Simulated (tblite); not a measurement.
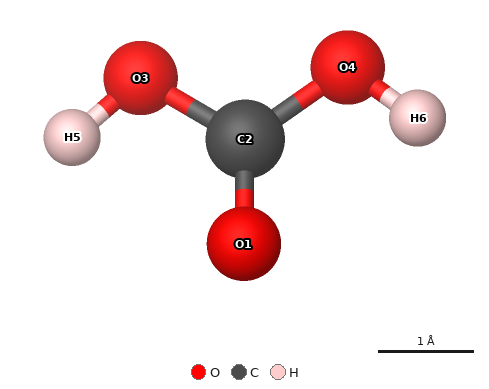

Starting structure of CH₂O₃. Style: ball-and-stick. Shown at a tilt.

Computed with GFN2-xTB geometry optimisation, gas phase (tblite).

```xyz
6

O    -0.0094    1.2912    0.1673
C    -0.0066    0.0957    0.0006
O     1.1119   -0.6556   -0.0570
O    -1.0864   -0.6668   -0.1257
H     1.8314   -0.0131    0.0492
H    -1.8377   -0.0494   -0.0560
```

> What does the optimiser find from here?

The largest move after the best rigid fit is that of H5, 0.078 Å. By element the largest moves are H 0.078 Å, O 0.037 Å, C 0.030 Å. Among the contacts that change: C2–O3 1.349 → 1.329 Å, O1–C2 1.207 → 1.196 Å. Bond angles that change, for instance: C2–O3–H5 104.0° → 110.4°, C2–O4–H6 104.8° → 110.3°. After 12 geometry steps the energy has fallen by 0.055 eV. Cost: 0.05 s on 1 thread of Intel(R) Xeon(R) Platinum 8259CL CPU @ 2.50GHz (shared host).

Step by step:

```csv
step,"E − E(0), eV"
0,0.0000
1,-0.0279
2,-0.0323
3,-0.0379
4,-0.0464
5,-0.0489
6,-0.0507
7,-0.0526
8,-0.0540
9,-0.0545
10,-0.0546
11,-0.0546
12,-0.0546
```

Final geometry:

```xyz
6

O    -0.0163    1.3094    0.1682
C    -0.0011    0.1233    0.0117
O     1.0970   -0.6217   -0.0556
O    -1.0803   -0.6404   -0.1195
H     1.8856   -0.0689    0.0420
H    -1.8817   -0.0997   -0.0683
```

The end point in the same view:

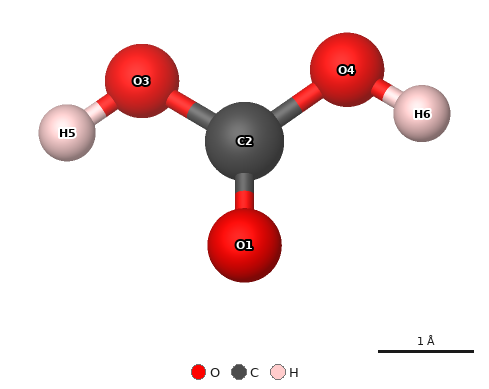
